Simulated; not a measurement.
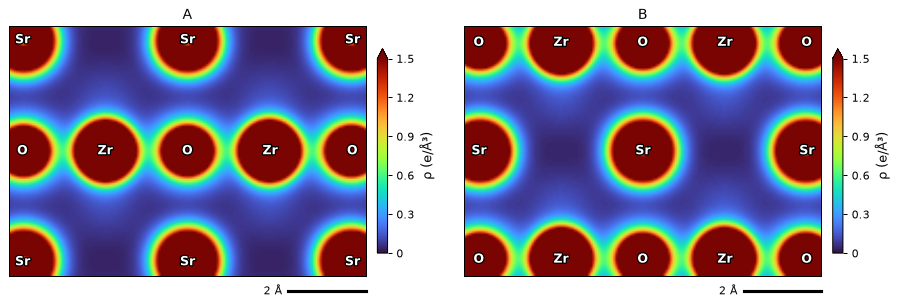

SrZrO₂. The valence charge density (pseudo) of two cells that differ in size and shape, on the (011̄) plane of each (indices in the axes of the calculation cell), at one length scale and on one colour scale; one has 16.3 and the other 17.3 Å³ an atom.

Space group P4/mmm; a generated structure, not necessarily the stable one.

Level of theory: DFT PBE, scalar-relativistic, plane waves, PAW.

The density is the valence pseudo-density of a PAW calculation; it isn't the true density close to the nuclei.

The larger cell:

```cif
data_structure
_symmetry_space_group_name_H-M 'P 1'
_symmetry_Int_Tables_number 1
_cell_length_a 4.2494
_cell_length_b 4.2494
_cell_length_c 3.8285
_cell_angle_alpha 90.000
_cell_angle_beta 90.000
_cell_angle_gamma 90.000
_cell_volume 69.13
loop_
_atom_site_label
_atom_site_type_symbol
_atom_site_fract_x
_atom_site_fract_y
_atom_site_fract_z
_atom_site_occupancy
Sr1 Sr 0.50000 0.50000 0.50000 1
Zr1 Zr 0.00000 0.00000 0.00000 1
O1 O 0.50000 0.00000 0.00000 1
O2 O 0.00000 0.50000 0.00000 1
```

The smaller cell: a = 4.223 Å, b = 4.223 Å, c = 3.657 Å, α = 90.00°, β = 90.00°, γ = 90.00°.

**Which is the denser cell? Describe the effect of the change.**

Panel B is the smaller cell, by 6 % in volume. From the larger cell to the smaller, the shortest Sr–O contact goes from 2.86 to 2.79 Å, and the density at its midpoint from 0.12 to 0.14 e/Å³; Zr–O goes from 2.12 to 2.11 Å; the pressure goes from −4.1 to 0.0 GPa.

Wall times with 4 atoms in the input: PBE fixed-volume relaxation, 70 s; PBE single point, 94 s. They ran on one thread of Intel Xeon at 2.5 GHz (Skylake/Cascade Lake). Launch command: `dft run input.yaml --threads 1 --pin off --max-ram 2560MiB --backend cpu --events-out ev --progress --plain --runs-dir out`. Each time covers all that its run computed. The hosts were shared, so the times are rough. The program was a development build.
